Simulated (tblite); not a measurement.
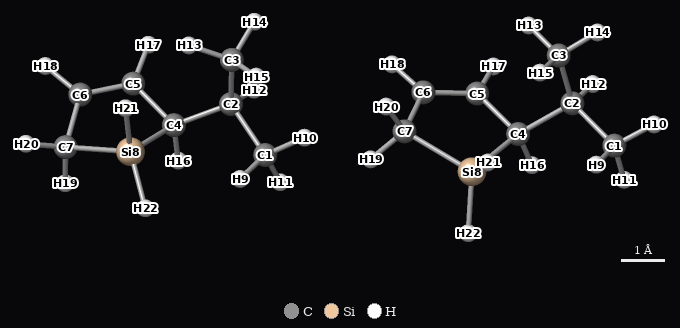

Two geometries of C$_{7}$H$_{14}$Si, drawn at one scale. One is the start of a relaxation, the other its converged end. Style: ball-and-stick. Shown from a free direction.

The calculation used GFN2-xTB geometry optimisation, gas phase in tblite. 

Which one is relaxed?

Answer. The right one is the relaxed one. The atom that moves furthest after the best rigid fit is H21 (1.38 Å). Largest moves by element: H 1.38 Å, Si 0.52 Å, C 0.51 Å. Near-neighbour distances that change, for instance: C2–C4 1.471 → 1.536 Å, C7–Si8 1.861 → 1.906 Å, C4–Si8 1.871 → 1.916 Å, C5–C6 1.283 → 1.321 Å. Among the angles between lasting bonds that change: H21–Si8–H22 116.0° → 109.1°, H19–C7–H20 112.9° → 106.1°, C6–C7–Si8 98.2° → 104.3°. Groups turn about C2–C3 by about 55°, C7–Si8 by about 40°, C4–Si8 by about 40°. The energy falls by 86.6 kJ/mol in 137 geometry steps. The run took 0.69 s on 1 thread of AMD EPYC 9R45 96-Core Processor, with other jobs on the host.
